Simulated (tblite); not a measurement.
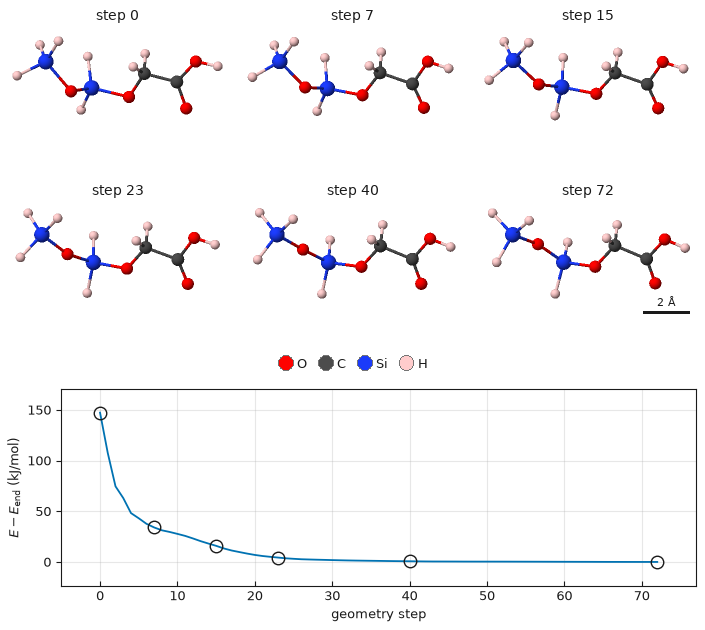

Frames of a relaxation of C$_{2}$H$_{8}$O$_{4}$Si$_{2}$, marked on the history of the run. The picture is a ball-and-stick view, seen from a free direction.

All numbers below come from GFN2-xTB geometry optimisation, gas phase in tblite 0.8.0. 

### What happens along the run?

The energy falls by 147.3 kJ/mol in 72 geometry steps. The largest move after the best rigid fit is that of an O atom, 1.29 Å. By element the largest moves are O 1.29 Å, H 1.12 Å, Si 0.27 Å, C 0.18 Å. Among the contacts that change: Si–Si 2.846 → 3.207 Å, O–Si 1.719 → 1.619 Å, C–O 1.284 → 1.195 Å, C–O 1.383 → 1.342 Å. Among the angles between lasting bonds that change: Si–O–Si 112.2° → 164.0°, C–O–Si 113.0° → 130.8°, C–O–H 122.9° → 110.1°. Among other motions, groups turn about C–O by about 25°. The run took 0.41 s on 1 thread of Arm Neoverse V2, on a shared host. From step 0 to 7: O and H atoms move most (0.23 Å), energy −113.3 kJ/mol. From step 7 to 15: H atoms move most (0.30 Å), energy −18.1 kJ/mol. From step 15 to 23: an H atom moves most (0.36 Å), energy −11.6 kJ/mol. From step 23 to 40: an H atom moves most (0.32 Å), energy −3.65 kJ/mol. From step 40 to 72: an O atom moves most (0.30 Å), energy −0.67 kJ/mol.

```tsv
step	E − E(0), kJ/mol
0	0.00
1	-39.85
2	-72.72
3	-84.25
4	-99.10
5	-104.20
6	-109.66
7	-113.28
8	-116.09
9	-117.71
10	-119.60
13	-126.77
17	-135.98
20	-140.36
23	-142.96
26	-144.62
30	-145.45
33	-145.92
36	-146.24
39	-146.53
43	-146.84
46	-146.89
49	-146.95
52	-146.97
56	-147.04
59	-147.10
62	-147.16
65	-147.22
69	-147.27
72	-147.28
```
